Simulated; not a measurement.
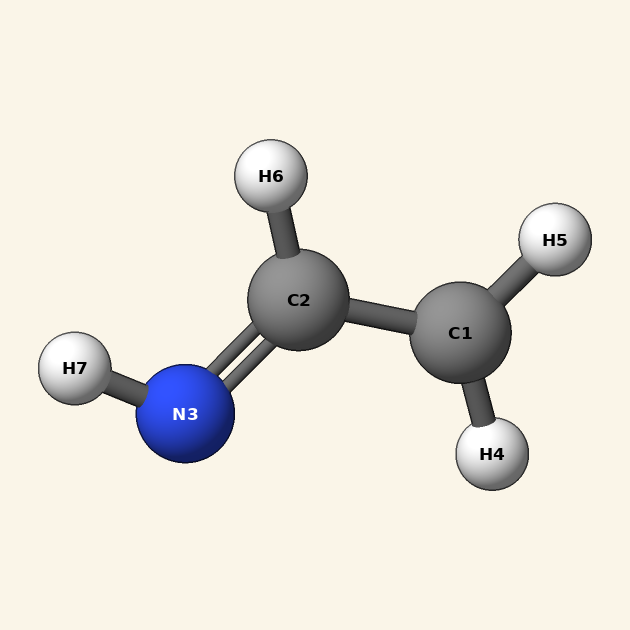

The questions are on Mulliken charges. The species is neutral and a spin doublet. The computed structure is the end point of a PBE0-D4/def2-TZVP optimisation. No frequency run is at hand to confirm it as a minimum. Level of theory: UKS PBE0-D4/def2-TZVP.

**Which atom carries the highest charge (most positive or least negative)?**

H7 (0.21 e).

**And the lowest?**

N3 (−0.31 e).

Give the Mulliken charges atom by atom.

```json
{"atom": "C1", "value (e)": "−0.18"}
{"atom": "C2", "value (e)": "−0.09"}
{"atom": "N3", "value (e)": "−0.31"}
{"atom": "H4", "value (e)": "0.14"}
{"atom": "H5", "value (e)": "0.14"}
{"atom": "H6", "value (e)": "0.09"}
{"atom": "H7", "value (e)": "0.21"}
```

Mulliken values depend strongly on the basis set and can even reverse the polarity of a bond.

Run time: the PBE0-D4/def2-TZVP relaxation behind this (7 atoms in its input) took 13 s on 2 threads of Intel Xeon Platinum 8375C. The host was shared, and the program was a development build.
